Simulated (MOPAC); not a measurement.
# CHCl2I (dichloroiodomethane) at MNDO

We compute a geometry optimisation of CHCl2I (dichloroiodomethane). 

The calculation is run with MOPAC 23.2.5.

2 further runs of the same task are left out: 1 that didn't finish, 1 set aside as unsound or not needed.

**1. Starting point**

CHCl2I has 5 atoms, charge 0, and is taken as a singlet. SMILES: `ClC(Cl)I`. All atoms were displaced at random from a relaxed shape. The run starts from this shape.

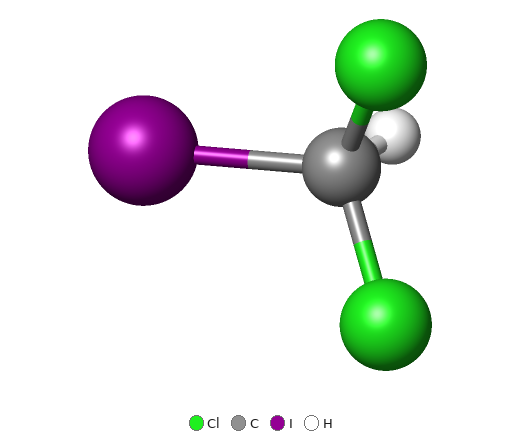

The structure, seen from a chosen angle (chlorine green, carbon grey, iodine purple, hydrogen white).

**2. A structure relaxation at MNDO**

File mol.mop:

```
MNDO GNORM=0.02 DISP GRADIENTS EF CYCLES=300 MULLIK AUX(PRECISION=6) T=10M THREADS=1
CHCl2I charge 0

Cl -0.488819 1 -0.009094 1 1.699526 1
C 0.130958 1 0.061087 1 0.039637 1
Cl 1.201682 1 -1.288323 1 -0.298669 1
I -1.487271 1 0.194076 1 -1.374732 1
H 0.693237 1 0.981220 1 -0.086441 1
```

Run with:

```sh
$ mopac mol.mop
```

mol.out:

```text
MOPAC v23.2.5
MNDO CALCULATION RESULTS
[...]
 *  GNORM      - EXIT WHEN GRADIENT NORM DROPS BELOW 0.020
[...]
           Empirical Formula: C H Cl2 I  =     5 atoms
      MOLECULAR POINT GROUP   :   Cs
[...]
 CYCLE:     1 TIME:   0.000 TIME LEFT: 10.00M  GRAD.:    83.075 HEAT: -1.284783
[...]
 CYCLE:    27 TIME:   0.000 TIME LEFT: 10.00M  GRAD.:     0.021 HEAT: -5.454590
[...]
     SCF FIELD WAS ACHIEVED
[...]
                              SUM =         -5.45459 KCAL/MOL = FINAL HEAT OF FORMATION
          TOTAL ENERGY            =      -1192.76780 EV
          ELECTRONIC ENERGY       =      -2582.60356 EV
          CORE-CORE REPULSION     =       1389.83576 EV
          COSMO AREA              =        127.68 SQUARE ANGSTROMS
          COSMO VOLUME            =        120.07 CUBIC ANGSTROMS
          GRADIENT NORM           =          0.02067          =       0.00925 PER ATOM
          IONIZATION POTENTIAL    =         11.654661 EV
          HOMO LUMO ENERGIES (EV) =        -11.655 -0.879
          NO. OF FILLED LEVELS    =         13
          MOLECULAR WEIGHT        =        210.8294         POINT GROUP:  Cs
[...]
                             CARTESIAN COORDINATES
   1   Cl       -0.512301136    -0.001263074     1.675362763
   2    C        0.080401526     0.091393808    -0.003711490
   3   Cl        1.168213997    -1.282899756    -0.330955585
   4    I       -1.442004576     0.175458210    -1.332885239
   5    H        0.697592907     1.006899192    -0.071563060
           Empirical Formula: C H Cl2 I  =     5 atoms
      MOLECULAR POINT GROUP   :   Cs
[...]
              NET ATOMIC CHARGES AND DIPOLE CONTRIBUTIONS
  ATOM NO.   TYPE          CHARGE      No. of ELECS.   s-Pop       p-Pop
    1         Cl          -0.117623        7.1176     1.98548     5.13214
    2          C           0.005588        3.9944     1.27682     2.71759
    3         Cl          -0.117629        7.1176     1.98548     5.13215
    4          I           0.146310        6.8537     1.96627     4.88742
    5          H           0.083354        0.9166     0.91665
 DIPOLE           X         Y         Z       TOTAL
 POINT-CHG.    -1.103     1.254    -1.725     2.401
 HYBRID         1.124    -0.049     0.973     1.488
 SUM            0.022     1.205    -0.752     1.421
[...]
 * JOB ENDED NORMALLY *
[...]
```

Run time: 0.04 s. Hardware: 1 thread of Intel Xeon 6975P-C (Granite Rapids), shared host.

The path in brief:

```
step  energy from the first frame kept (eV)  largest force (eV/Å)
   0                                 0.0000                2.6813
   2                                -0.1490                1.2890
   4                                -0.1767                0.2953
   6                                -0.1797                0.0845
   8                                -0.1807                0.0213
  10                                -0.1808                0.0089
  12                                -0.1808                0.0037
  14                                -0.1808                0.0028
  16                                -0.1808                0.0007
  18                                -0.1808                0.0006
  20                                -0.1808                0.0006
  22                                -0.1808                0.0006
  24                                -0.1808                0.0013
  26                                -0.1808                0.0006
```

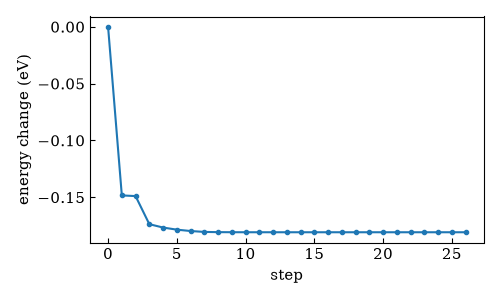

Energy along the run.

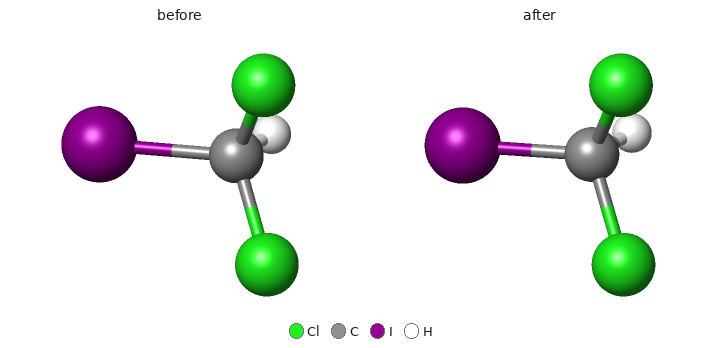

Before and after, at one scale.

After the run. Bond lengths: Cl1–C2 1.783 Å, C2–Cl3 1.783 Å, C2–I4 2.023 Å, C2–H5 1.106 Å. Angles: Cl1–C2–Cl3 109.6°, Cl1–C2–I4 111.8°, Cl3–C2–I4 111.8°, Cl1–C2–H5 106.6°, Cl3–C2–H5 106.6°, I4–C2–H5 110.2°.

**3. Results**

At MNDO:

| quantity | value |
| --- | --- |
| total energy at the end | -43.83341 Eh |
| dipole moment | 1.42 D |
| HOMO energy | -11.65 eV |
| LUMO energy | -0.88 eV |
| HOMO–LUMO gap | 10.78 eV |
| heat of formation | -5.5 kcal/mol |

At the final geometry: Bond lengths: Cl1–C2 1.783 Å, C2–Cl3 1.783 Å, C2–I4 2.023 Å, C2–H5 1.106 Å. Angles: Cl1–C2–Cl3 109.6°, Cl1–C2–I4 111.8°, Cl3–C2–I4 111.8°, Cl1–C2–H5 106.6°, Cl3–C2–H5 106.6°, I4–C2–H5 110.2°. The optimisation took 26 steps and changed the energy by -0.181 eV. Mulliken charges run from -0.12 on Cl3 to +0.17 on I4.
